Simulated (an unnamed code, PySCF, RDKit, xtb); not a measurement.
**C8H9F5O2: ranking a sample of isomers**

Which of a sample of isomers of C8H9F5O2 is the most stable in the gas at 298.15 K, and what are its properties? The sample is small against all isomers, and the most stable one of this formula need not be in it. One structure proposed beforehand is put among the starts (marked given), to see whether the search confirms or beats it.

Plan: many cheap relaxations first (GFN2-xTB), then density-functional screening, relaxation at PBE-D3(BJ)/def2-SVP, vibrations (at GFN2-xTB) and a final energy. The numbers are computed, not measured.

9 further runs of the same task are left out: 9 set aside as unsound or not needed.

## 1. Drawing up candidates

Isomers were drawn by moving bonds and hydrogen atoms under normal valences; this is a sample, not all of them. O–O, O–halogen and N–halogen bonds and N–N–N chains are not drawn. That gives 24 candidates.

c021 C=C[C@H](F)[C@H](CF)OC(=O)C(F)(F)CF; c030 C=C(CF)CCOC(=O)[C@H](F)C(F)(F)F; c032 C=C(CCOCF)C(=O)[C@H](F)C(F)(F)F; c082 C[C@H](F)C[C@@]1(CC(F)F)OC(=O)C1(F)F; c122 C=C[C@H](F)[C@@H](CF)OC(=O)C(F)(F)CF; c172 O=C1O[C@H](F)C[C@@H](CC(F)F)CC1(F)F; c181 C[C@]1(CC(F)F)CC(F)(F)C(=O)O[C@@H]1F; c252 C[C@]1(CC(F)F)C[C@@H](F)OC(=O)C1(F)F; c308 C[C@H](F)C[C@]1(CC(F)F)OC(=O)C1(F)F; c324 O=C1[C@H](F)[C@]1(CCOCF)CC(F)(F)F; c335 C=C(C)CC(F)(F)OC(=O)[C@H](F)C(F)F; c371 C[C@]1(CC(F)F)[C@@H](F)COC(=O)C1(F)F; c379 C=C[C@H](CF)[C@H](F)OC(=O)C(F)(F)CF; c383 C=C[C@H](CF)[C@@H](F)OC(=O)C(F)(F)CF; c483 O=C(C[C@]1(CF)CCO1)C(F)(F)C(F)F; c497 C=C(CF)C[C@H](F)OC(=O)C(F)(F)CF; c535 C[C@]1(CC(F)F)C[C@H](F)OC(=O)C1(F)F; c702 C[C@]1(CC(F)F)[C@H](F)COC(=O)C1(F)F; c706 C[C@]1(CC(F)F)CC(F)(F)C(=O)O[C@H]1F; c728 O=C1O[C@H](F)C[C@H](CC(F)F)CC1(F)F; c833 O=C1[C@H](F)[C@@]1(CCOCF)CC(F)(F)F; c850 C=C(CC(F)(F)OC(=O)[C@H](C)F)C(F)F; c867 C=C(C)CCOC(=O)C(F)(F)C(F)(F)F; c997 C[C@]1(CC(=O)C(F)(F)C(F)(F)F)CCO1.

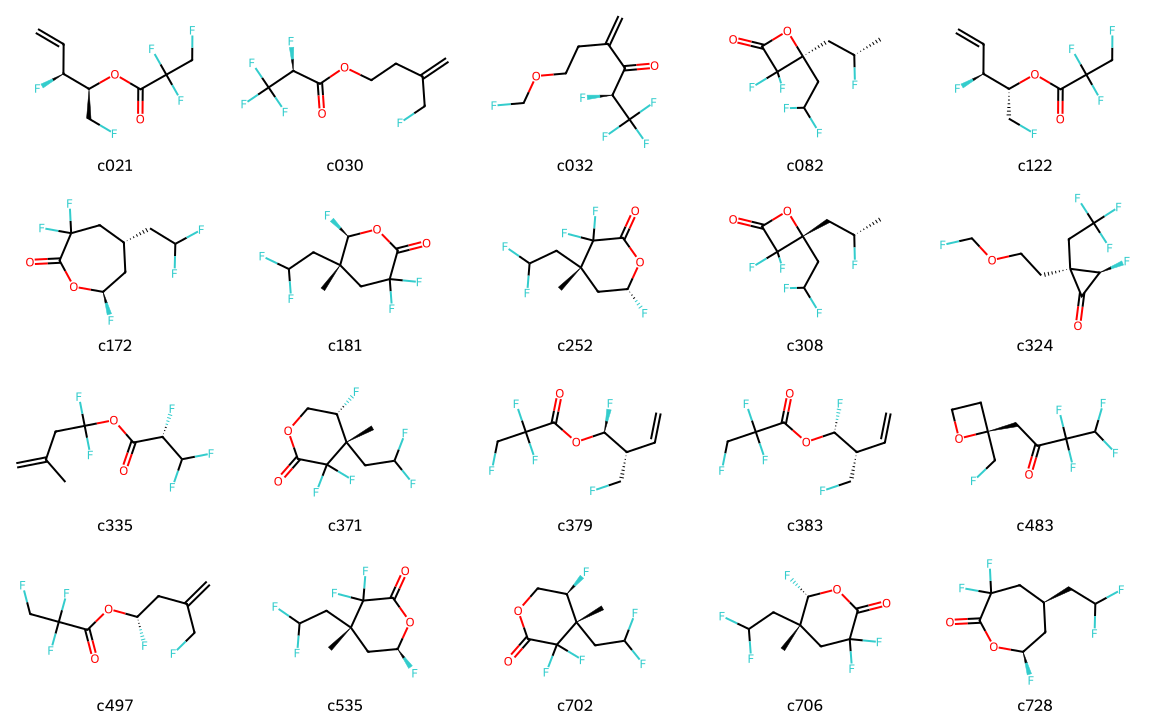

Structural formulas of the candidates (the first 20).

Candidates are built by distance geometry, with a force field where one applies, in up to four conformers (letters a to d).

## 2. Cheap relaxation of all starts

All 96 starts are relaxed the same way. One of them, c371b (drawn by moving bonds, embedded by distance geometry and MMFF94), in full:

The input, start.xyz:

```xyz
24
c371b
C      0.141645     1.166133     1.310158
C     -0.258163    -0.134912     0.636776
C      0.978385    -1.127803     0.648114
C      2.018470    -0.885724    -0.406338
C     -0.756675     0.074766    -0.777041
C     -2.085534     0.863220    -0.849667
C     -2.677152     0.041279     1.363531
C     -1.378277    -0.811331     1.408987
F      2.412173     0.356161    -0.387939
F      3.110628    -1.677627    -0.145282
F     -0.952576    -1.166283    -1.347972
F     -1.615355    -2.037192     0.939805
F     -0.950635    -1.036811     2.699003
O     -3.060927     0.539338     0.174383
O     -3.481829     0.092611     2.336279
H      0.862448     1.712292     0.680724
H      0.578131     1.041121     2.278212
H     -0.717977     1.882712     1.367715
H      1.430717    -1.053584     1.667914
H      0.680700    -2.140008     0.581797
H      1.682692    -1.141939    -1.455138
H     -0.028098     0.603083    -1.428773
H     -2.560615     0.610166    -1.788054
H     -1.869171     1.894828    -0.793879
```

Command:

```bash
$ xtb start.xyz --gfn 2 --opt
```

The log of the run, shortened:

```text
* xtb version 6.7.1
[...]
          :  # basis functions                  69          :
[...]
          :  # electrons                        88          :
[...]
          :  Hamiltonian                  GFN2-xTB          :
[...]
          :  net charge                          0          :
          :  unpaired electrons                  0          :
[...]
   *** convergence criteria satisfied after 11 iterations ***
[...]
   *** GEOMETRY OPTIMIZATION CONVERGED AFTER 63 ITERATIONS ***
[...]
   *** convergence criteria satisfied after 3 iterations ***
[...]
         ::                     SUMMARY                     ::
         :::::::::::::::::::::::::::::::::::::::::::::::::::::
         :: total energy             -53.537020537831 Eh    ::
         :: gradient norm              0.000848569700 Eh/a0 ::
         :: HOMO-LUMO gap              4.467866682567 eV    ::
         ::.................................................::
         :: SCC energy               -53.881204049168 Eh    ::
         :: -> isotropic ES            0.102344558545 Eh    ::
         :: -> anisotropic ES          0.002619847777 Eh    ::
         :: -> anisotropic XC         -0.023736751242 Eh    ::
         :: -> dispersion             -0.021518416182 Eh    ::
         :: repulsion energy           0.344183511338 Eh    ::
         :: add. restraining           0.000000000000 Eh    ::
         :: total charge               0.000000000000 e     ::
         :::::::::::::::::::::::::::::::::::::::::::::::::::::
[...]
        44        2.0000           -0.4551917             -12.3864 (HOMO)
        45                         -0.2910007              -7.9185 (LUMO)
[...]
          | TOTAL ENERGY              -53.537020537831 Eh   |
          | GRADIENT NORM               0.000848569700 Eh/α |
          | HOMO-LUMO GAP               4.467866682567 eV   |
           -------------------------------------------------
[...]
```

## 3. The minima found

96 of the 96 relaxations converged; 1 ended on a minimum already found. 95 distinct structures remain, the lowest 22 here:

| label | start | SMILES after | spin | energy (kcal/mol) |
| --- | --- | --- | --- | --- |
| c181a | drawn | C[C@]1(CC(F)F)CC(F)(F)C(=O)O[C@@H]1F | singlet | 0.0 |
| c535c | drawn | C[C@]1(CC(F)F)C[C@H](F)OC(=O)C1(F)F | singlet | 0.1 |
| c535d | drawn | C[C@]1(CC(F)F)C[C@H](F)OC(=O)C1(F)F | singlet | 0.1 |
| c706a | drawn | C[C@]1(CC(F)F)CC(F)(F)C(=O)O[C@H]1F | singlet | 0.2 |
| c535a | drawn | C[C@]1(CC(F)F)C[C@H](F)OC(=O)C1(F)F | singlet | 0.5 |
| c181b | drawn | C[C@]1(CC(F)F)CC(F)(F)C(=O)O[C@@H]1F | singlet | 0.6 |
| c706d | drawn | C[C@]1(CC(F)F)CC(F)(F)C(=O)O[C@H]1F | singlet | 0.7 |
| c706b | drawn | C[C@]1(CC(F)F)CC(F)(F)C(=O)O[C@H]1F | singlet | 0.7 |
| c181d | drawn | C[C@]1(CC(F)F)CC(F)(F)C(=O)O[C@@H]1F | singlet | 0.7 |
| c252b | drawn | C[C@]1(CC(F)F)C[C@@H](F)OC(=O)C1(F)F | singlet | 0.8 |
| c706c | drawn | C[C@]1(CC(F)F)CC(F)(F)C(=O)O[C@H]1F | singlet | 1.0 |
| c252a | drawn | C[C@]1(CC(F)F)C[C@@H](F)OC(=O)C1(F)F | singlet | 1.1 |
| c252c | drawn | C[C@]1(CC(F)F)C[C@@H](F)OC(=O)C1(F)F | singlet | 1.4 |
| c252d | drawn | C[C@]1(CC(F)F)C[C@@H](F)OC(=O)C1(F)F | singlet | 1.8 |
| c535b | drawn | C[C@]1(CC(F)F)C[C@H](F)OC(=O)C1(F)F | singlet | 2.1 |
| c181c | drawn | C[C@]1(CC(F)F)CC(F)(F)C(=O)O[C@@H]1F | singlet | 2.7 |
| c728c | drawn | O=C1O[C@H](F)C[C@H](CC(F)F)CC1(F)F | singlet | 3.4 |
| c728a | drawn | O=C1O[C@H](F)C[C@H](CC(F)F)CC1(F)F | singlet | 3.7 |
| c172b | drawn | O=C1O[C@H](F)C[C@@H](CC(F)F)CC1(F)F | singlet | 4.0 |
| c702a | drawn | C[C@]1(CC(F)F)[C@H](F)COC(=O)C1(F)F | singlet | 4.1 |
| c172a | drawn | O=C1O[C@H](F)C[C@@H](CC(F)F)CC1(F)F | singlet | 4.3 |
| c371b | drawn | C[C@]1(CC(F)F)[C@@H](F)COC(=O)C1(F)F | singlet | 4.5 |

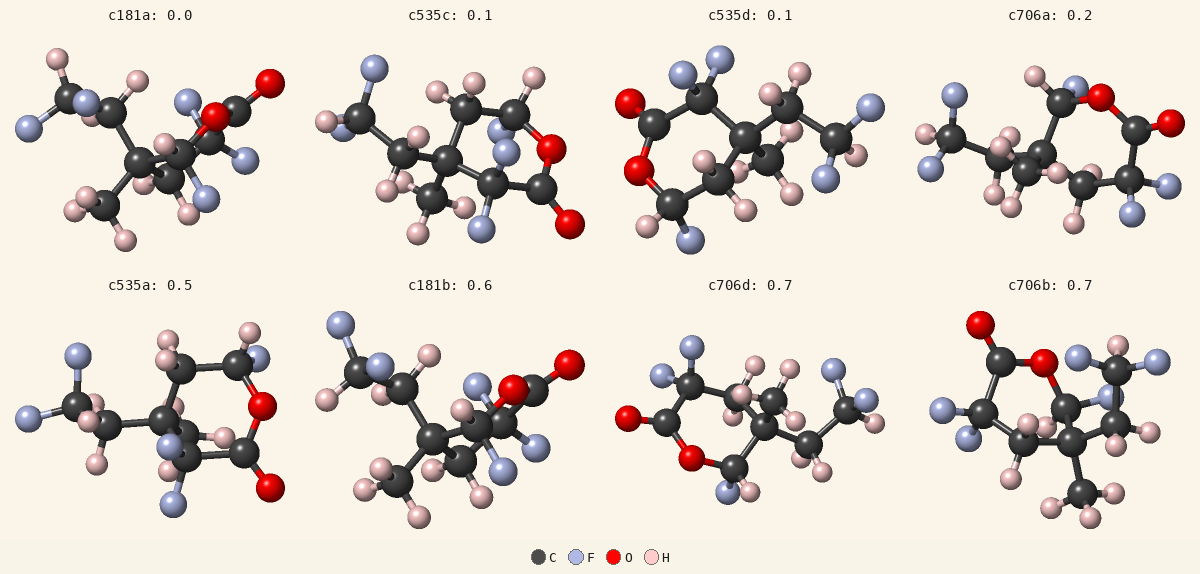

The 8 lowest minima that did not fall apart, with their GFN2-xTB energies in kcal/mol.

## 4. Screening with a density functional

A choice of the minima (the low ones first, few conformers of a pattern, up to a cap) and the lowest that fell apart get a single point at r2SCAN-D4/def2-SVP on the tight-binding geometry, and one at HF/STO-3G for comparison. The lowest singlets are also tried as triplets at the same geometry (label ending in t). Within 30 kcal/mol but not screened, among others: c535a, c706b, c181d, c252b, c706c, c252a, c252c, c252d, c535b, c181c and 35 more. The first, c867a:

The input, input.yaml:

```yaml
crystal:
  periodic: [false, false, false]
  atoms:
    - {symbol: C, position_ang: [-3.036150, -1.309680, 0.245600]}
    - {symbol: C, position_ang: [-2.695990, -0.044430, 0.065070]}
    - {symbol: C, position_ang: [-3.713040, 1.057310, 0.042630]}
    - {symbol: C, position_ang: [-1.284610, 0.442300, -0.136110]}
    - {symbol: C, position_ang: [-0.227240, -0.648540, -0.144180]}
    - {symbol: C, position_ang: [2.091010, -0.789100, -0.452520]}
    - {symbol: C, position_ang: [3.369750, 0.087810, -0.643810]}
    - {symbol: C, position_ang: [3.888340, 0.571670, 0.736000]}
    - {symbol: F, position_ang: [4.341710, -0.612730, -1.255690]}
    - {symbol: F, position_ang: [3.114250, 1.168420, -1.411590]}
    - {symbol: F, position_ang: [4.954750, 1.354440, 0.627810]}
    - {symbol: F, position_ang: [2.939740, 1.261890, 1.373220]}
    - {symbol: F, position_ang: [4.213940, -0.463820, 1.506750]}
    - {symbol: O, position_ang: [1.046550, -0.008370, -0.356460]}
    - {symbol: O, position_ang: [2.133990, -1.979190, -0.381710]}
    - {symbol: H, position_ang: [-4.066110, -1.590610, 0.383780]}
    - {symbol: H, position_ang: [-2.325630, -2.115950, 0.264640]}
    - {symbol: H, position_ang: [-3.688070, 1.576390, -0.914550]}
    - {symbol: H, position_ang: [-3.496710, 1.788490, 0.820190]}
    - {symbol: H, position_ang: [-4.713600, 0.666200, 0.200420]}
    - {symbol: H, position_ang: [-1.038410, 1.156420, 0.654420]}
    - {symbol: H, position_ang: [-1.228360, 0.985410, -1.083380]}
    - {symbol: H, position_ang: [-0.391980, -1.370300, -0.949470]}
    - {symbol: H, position_ang: [-0.188140, -1.184020, 0.808930]}
basis:
  gaussian:
    orbitals: def2-SVP
hamiltonian:
  xc: {name: r2SCAN}
  dispersion: d4
scf:
  lower_state_search: off
output:
  orbitals: {seedname: orbitals}
```

Command:

```bash
$ dft run input.yaml --threads 8 --pin off --max-ram 13920MiB --events-out events.jsonl --progress --plain --runs-dir runs
```

The log of the run, shortened:

```text
Warning: RAYON_NUM_THREADS=8 ignored (pool sized by the plan → 8); use --threads N
Functional definition: r2SCAN
  name "r2SCAN"
[...]
2812 factors; their error is unknown
[...]
mean field -26088.47279512 eV, -958.7336918187 hartree, gradient 1.8e-6 eV, S^2 0.000000; 0 other end points of the search recorded, 0 dependent functions left out
reference -26088.47280630 eV, -958.7336922294 hartree; 59, 59 occupied and 196, 196 virtual orbitals, 2812 factors
Total energy: -26088.64679123 eV, -958.7400860579 hartree
Checks for a lower state left out: stability, starts, cluster_reference, orbital_swaps, neighbouring_geometries, increment
```

It took 1.6 s on 8 threads of Intel Xeon 6975P-C (Granite Rapids), shared host; peak memory 0.49 GiB.

Relative energies in kcal/mol, each column from its lowest structure that stays in one piece:

| label | SMILES | spin | GFN2-xTB | HF/STO-3G | r2SCAN-D4/def2-SVP |
| --- | --- | --- | --- | --- | --- |
| c535c | C[C@]1(CC(F)F)C[C@H](F)OC(=O)C1(F)F | singlet | 0.1 | 0.6 | 0.0 |
| c535d | C[C@]1(CC(F)F)C[C@H](F)OC(=O)C1(F)F | singlet | 0.1 | 0.6 | 0.1 |
| c181a | C[C@]1(CC(F)F)CC(F)(F)C(=O)O[C@@H]1F | singlet | 0.0 | 0.0 | 0.8 |
| c181b | C[C@]1(CC(F)F)CC(F)(F)C(=O)O[C@@H]1F | singlet | 0.6 | 0.5 | 1.1 |
| c706a | C[C@]1(CC(F)F)CC(F)(F)C(=O)O[C@H]1F | singlet | 0.2 | 0.1 | 1.3 |
| c706d | C[C@]1(CC(F)F)CC(F)(F)C(=O)O[C@H]1F | singlet | 0.7 | 0.0 | 1.3 |
| c867a | C=C(C)CCOC(=O)C(F)(F)C(F)(F)F | singlet | 36.2 | 40.3 | 21.3 |
| c181at | C[C@]1(CC(F)F)CC(F)(F)C(=O)O[C@@H]1F | triplet | – | – | 105.1 |
| c535ct | C[C@]1(CC(F)F)C[C@H](F)OC(=O)C1(F)F | triplet | – | – | 106.9 |

Measured from c535c, GFN2-xTB misplaces c867a by 15 kcal/mol against r2SCAN-D4/def2-SVP, so minima dropped on its energies alone could hide the lowest isomer.

(Continued in part 2 of 3.)
